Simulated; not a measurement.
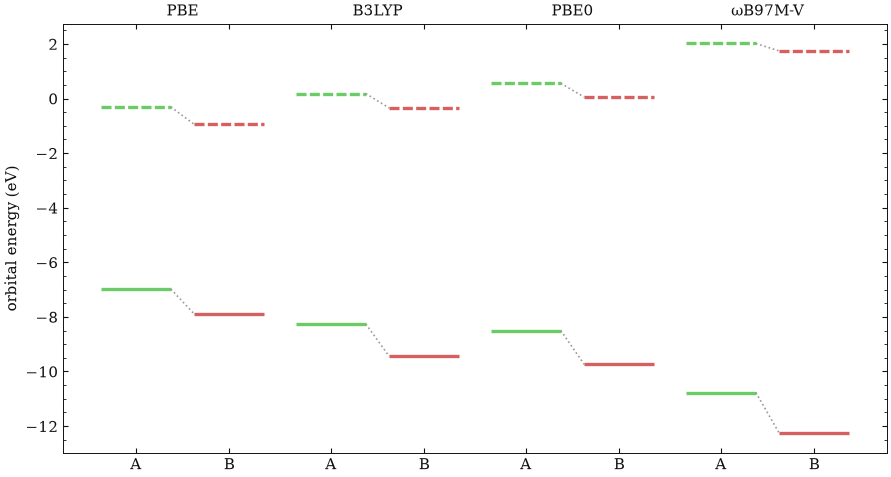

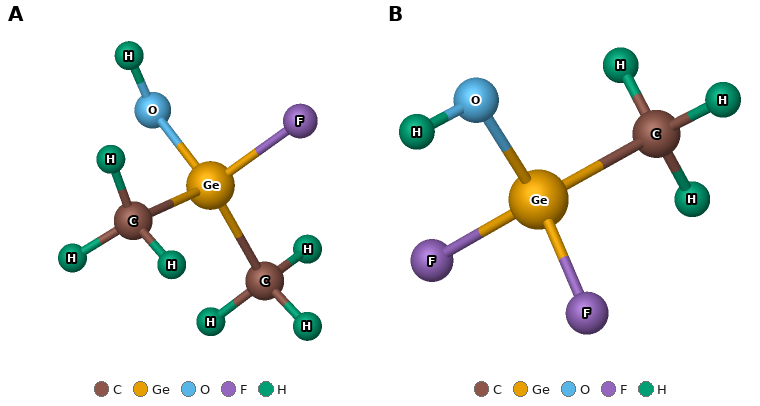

One change: A, C₂H₇FGeO (SMILES [CH3][Ge]([CH3])([OH])[F]), becomes B, CH₄F₂GeO (SMILES [CH3][Ge]([OH])([F])[F]). CH₃ on Ge is replaced by F. HOMO (solid) and LUMO (dashed) computed in def2-TZVPP at PBE0-D4/def2-TZVP geometries, both minima by their frequencies, gas phase. Empty levels above zero depend strongly on the basis.

Question: What does the change do to HOMO and LUMO?

Answer: PBE: the HOMO falls by 0.92 eV, the LUMO falls by 0.64 eV, and the separation goes from 6.67 to 6.95 eV. B3LYP: the HOMO falls by 1.19 eV, the LUMO falls by 0.53 eV, and the separation goes from 8.44 to 9.10 eV. PBE0: the HOMO falls by 1.24 eV, the LUMO falls by 0.51 eV, and the separation goes from 9.06 to 9.79 eV. ωB97M-V: the HOMO falls by 1.49 eV, the LUMO falls by 0.27 eV, and the separation goes from 12.79 to 14.00 eV.

Question: Do the functionals agree on the effect?

Answer: They agree on the direction for both levels; the HOMO shift lies between −1.49 and −0.92 eV and the LUMO shift between −0.64 and −0.27 eV, while the separations themselves differ by up to 7.1 eV between functionals.
